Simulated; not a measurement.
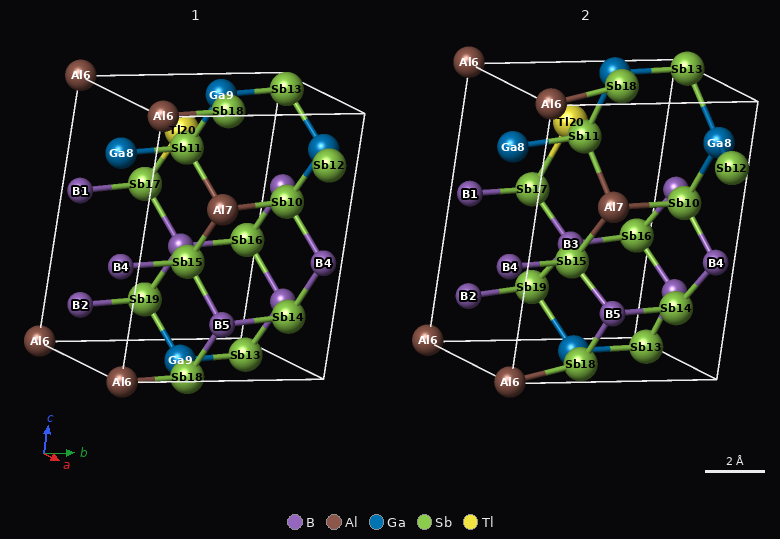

Two geometries of a crystal of Al2TlGa2B5Sb10 (a generated structure, set up in P1) (coarse preliminary run), drawn at one scale. One is the start of a relaxation, the other its converged end. A ball-and-stick model of the cell of the calculation, seen slightly off an axis.

Method: DFT PBE, scalar-relativistic, plane waves, PAW. Set-up: plane-wave cutoff 420 eV; k-point mesh 2 × 2 × 2; occupations gaussian; smearing width 0.1 eV; mesh shifted by (0.5, 0.5, 0.5); no spin polarisation; cell and atoms relaxed; force threshold 0.04 eV/Å; at most 50 steps.

Question: Which one is relaxed?

Answer: Structure 2 is the relaxed one. Case: elements placed on the zinc blende lattice with unlike neighbours. The largest move relative to the cell is that of Sb12, 0.53 Å along [1 1 −1]. By element the largest moves are Sb 0.53 Å, B 0.35 Å, Ga 0.33 Å, Al 0.18 Å, Tl 0.16 Å. The volume changes by +8.6 %, with a 6.904 → 7.013 Å (+1.6 %), b 6.904 → 7.027 Å (+1.8 %), c 10.546 → 10.979 Å (+4.1 %), α 83.7° → 84.1°, β 70.9° → 71.4°, γ 70.5° → 71.5°. Near-neighbour distances that change, for instance: Sb18–Tl20 2.395 → 2.832 Å, Sb12–Tl20 2.403 → 2.838 Å, Sb11–Tl20 2.460 → 2.803 Å, Sb17–Tl20 2.494 → 2.835 Å. Among the angles between lasting bonds that change: B1–Sb12–Al6 109.6° → 129.1°, Al7–Sb11–Ga9 110.4° → 128.1°, Sb17–Tl20–Sb18 108.2° → 125.7°. The space group stays P1 (No. 1). The energy falls by 7.733 eV per cell of the calculation in 6 accepted moves (7 points after the start). Largest force component: 5 eV/Å at the start, 0.037 eV/Å at the end. Pressure: 11.78 GPa at the start and 0.02 GPa at the end. The SCF was repeated once at an unchanged geometry on a basis and grid sized afresh for the cell, which shifted the energy by 15.8 meV per cell of the calculation at most.

Run time: the PBE cell relaxation behind this (20 atoms in its input) took 82 s of wall time on 4 threads of Arm Neoverse V2, with a peak memory of 1.4 GiB. Launch command: `dft run input.yaml --threads 4 --pin off --max-ram 9216MiB --backend cpu --events-out ev --progress --plain --runs-dir out`. The host was shared, and the program was a development build.
